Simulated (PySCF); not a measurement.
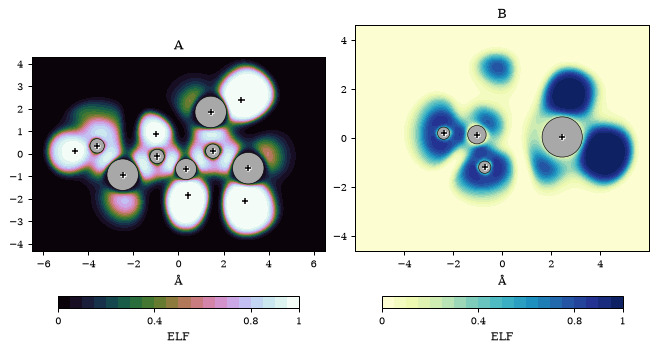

The electron localisation function of 2 systems, each on a plane through atoms (crosses mark nuclei in the plane; grey discs cover the cores).

All numbers below come from PySCF, CAM-B3LYP/def2-SVPD, SCF density, gas phase.

System 1: C$_{2}$H$_{8}$F$_{2}$GeSi (SMILES FC(F)[SiH2][CH2][GeH3]), the plane of atoms F1, C2 and F3. Geometry: GFN2-xTB.

```xyz
14

F     2.7676    1.4200   -0.2772
C     1.4934    0.9920   -0.4845
F     1.5330    0.2193   -1.6117
Si    0.8423   -0.0474    1.0151
C    -0.5268   -1.1339    0.2894
Ge   -1.7697   -0.1656   -0.9011
H     0.8942    1.8791   -0.7364
H     1.9774   -0.8199    1.5203
H     0.3600    0.9344    1.9904
H    -0.0803   -1.9452   -0.2861
H    -1.0974   -1.5950    1.0949
H    -2.3977    0.9896   -0.1837
H    -2.8800   -1.0802   -1.3230
H    -1.1167    0.3524   -2.1337
```

System 2: BH$_{12}$N$_{3}$Si$_{3}$, the plane of atoms N5, Si7 and H19. Geometry: GFN2-xTB.

```xyz
19

N     3.5185    0.6989    0.5041
Si    2.6219   -0.3375   -0.5492
N     0.9779    0.0339   -0.1601
B    -0.1902   -0.6019   -0.6092
N    -1.5010   -0.1538   -0.2491
Si   -2.9182   -1.0096   -0.8053
Si   -1.7139    1.2329    0.7903
H     3.3171    0.6610    1.4912
H     4.5151    0.7416    0.3697
H     2.8385   -1.7806   -0.3599
H     3.0010    0.0677   -1.9078
H     0.8578    0.8563    0.4113
H    -0.0624   -1.5405   -1.3015
H    -2.5197   -2.0377   -1.7600
H    -3.8126   -0.0404   -1.4481
H    -3.5828   -1.6211    0.3531
H    -1.0889    0.9806    2.0967
H    -1.1176    2.4241    0.1704
H    -3.1503    1.4352    0.9710
```

Q: Which map belongs to which system?

A: Panel A is system 2, BH$_{12}$N$_{3}$Si$_{3}$: the plane holds N, Si, B and H. B–N (1.40 Å): the ELF peaks at about 0.95 between the atoms, as expected for a polar covalent bond. Panel B is system 1, C$_{2}$H$_{8}$F$_{2}$GeSi: the plane holds F, C and Ge. C–F (1.36 Å): the ELF peaks at about 0.85 between the atoms: a shared but strongly polarised pair.

Time and hardware: of two timed runs behind this (TDDFT CAM-B3LYP/def2-SVPD; inputs of 14 to 19 atoms), the shorter took 70 s of wall time and the longer 94 s, on one thread of Arm Neoverse V1. The hosts were shared with other jobs.
